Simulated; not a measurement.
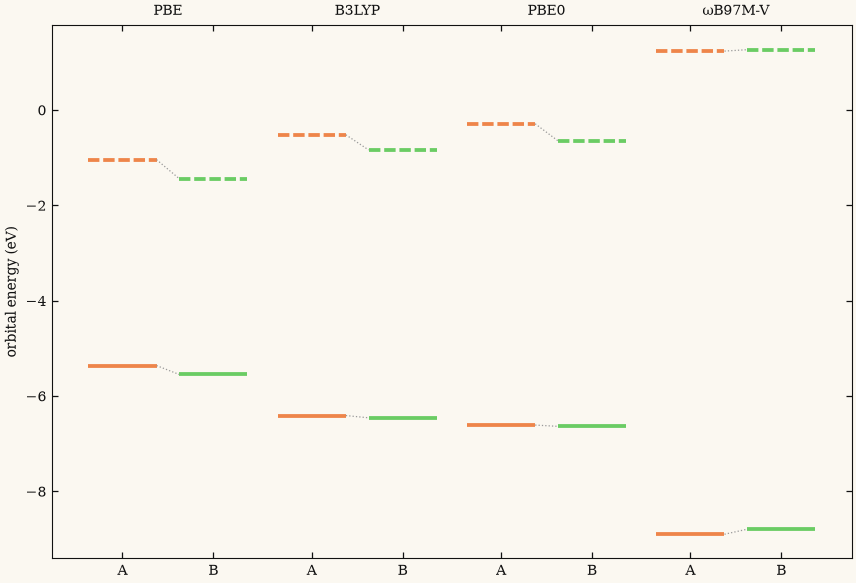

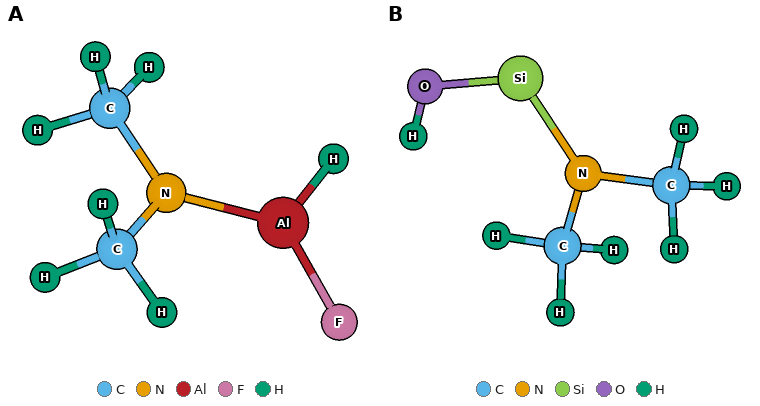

One change: A, C₂H₇AlFN (SMILES C[N](C)[AlH][F]), becomes B, C₂H₇NOSi (SMILES CN(C)[Si]O). AlHF (bound through Al) on N is replaced by SiHO (bound through Si). HOMO (solid) and LUMO (dashed) computed in def2-TZVPP at PBE0-D4/def2-TZVP geometries, both minima by their frequencies, gas phase. Empty levels above zero depend strongly on the basis.

**What does the change do to HOMO and LUMO?**

PBE: the HOMO falls by 0.19 eV, the LUMO falls by 0.40 eV, and the separation goes from 4.32 to 4.11 eV. B3LYP: the HOMO falls by 0.05 eV, the LUMO falls by 0.32 eV, and the separation goes from 5.89 to 5.62 eV. PBE0: the HOMO falls by 0.03 eV, the LUMO falls by 0.36 eV, and the separation goes from 6.32 to 5.99 eV. ωB97M-V: the HOMO rises by 0.11 eV, the LUMO rises by 0.03 eV, and the separation goes from 10.14 to 10.06 eV.

**Do the functionals agree on the effect?**

Not on every direction; the HOMO shift lies between −0.19 and 0.11 eV and the LUMO shift between −0.40 and 0.03 eV, while the separations themselves differ by up to 6.0 eV between functionals.

Note: one conformer of each flexible molecule.
